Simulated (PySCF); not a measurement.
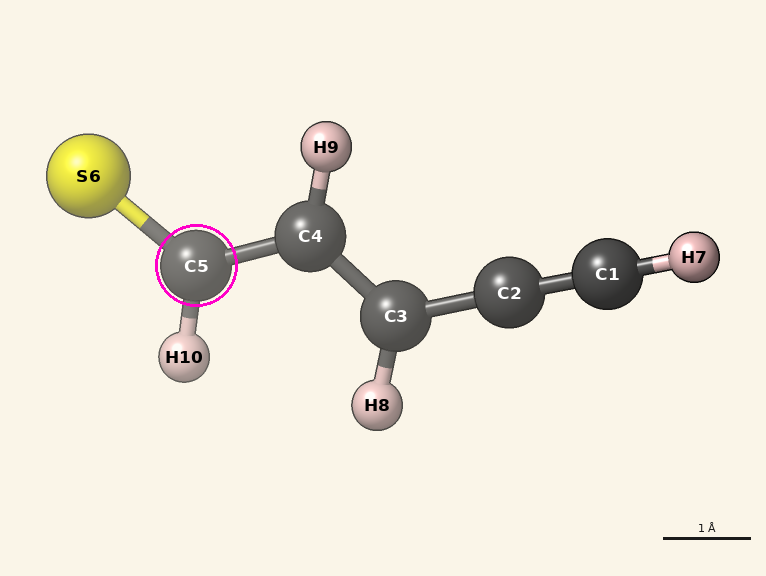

Orthographic view. Atoms fade into the background with distance from the viewer. The geometry was computed by an optimisation with PBE0-D3(BJ)/def2-SVP. No frequency run is at hand to confirm it as a minimum.

Q: Name the neighbours of the circled atom.

A: The circled atom is C5; it is bonded to C4, S6, H10.

Q: What is the shortest path along bonds from the circled atom to C1?

A: C5–C4–C3–C2–C1, 4 bonds; through space the two are 4.95 Å apart.

Q: Which two atoms are farthest apart in space?

A: S6 and H7, 7.30 Å.

Cost: the PBE0-D3(BJ)/def2-SVP geometry optimisation behind this (10 atoms in its input) took 23 s on one thread (processor not recorded).
